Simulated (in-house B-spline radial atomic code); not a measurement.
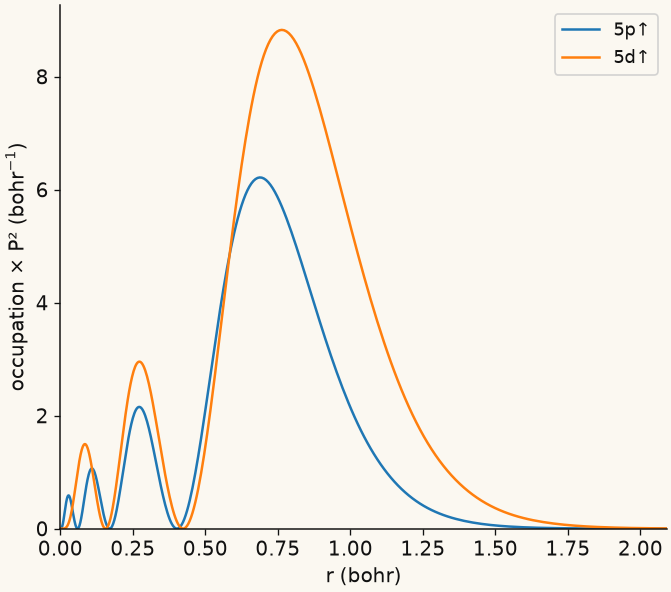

The U¹⁸⁺ ion in the configuration [Xe] 4f14 5d6 (high spin). Method: scalar-relativistic (spin-free one-electron X2C) LDA (Slater, VWN5), spin-polarised, spherical fractional occupations, Fermi nucleus, basis-set limit; computed with an in-house B-spline radial code. Radial functions and radii carry no picture-change correction.

The plot shows the radial probability densities P² of 5p up and 5d up, each times its occupation.

> Describe it and give its main numbers.

5p up: outer maximum at 0.689 bohr, ⟨r⟩ = 0.718 bohr, 3 nodes, eigenvalue −543.2 eV; 5d up: outer maximum at 0.764 bohr, ⟨r⟩ = 0.804 bohr, 2 nodes, eigenvalue −424.2 eV.

Time and hardware: the calculation behind this needed 0.44 s (wall time) on one thread (processor not recorded).
